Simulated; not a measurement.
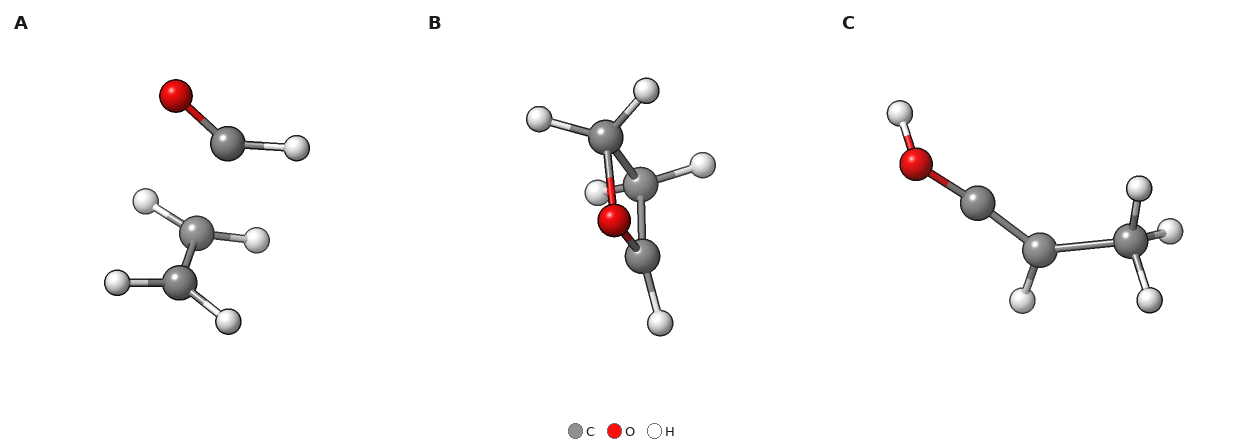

3 stationary structures of one formula. State: charge +1, singlet. Geometries: PBE0-D4/def2-TZVP. Electronic energies: PBE0-D4/def2-TZVPP, without zero-point energy. No frequency run is at hand to confirm each as a minimum. Each is one conformer, not always the lowest.

Question: Rank them by energy, lowest first.

Answer: B is lowest; C lies 45.6 kJ/mol above it, A lies 91.6 kJ/mol above it.

Timing: 3 timed runs behind this (PBE0-D4/def2-TZVPP) needed 2.6 to 3.9 s of wall time each, on 2 threads of various Arm Neoverse and Intel Xeon processors. Shared hosts; development build.
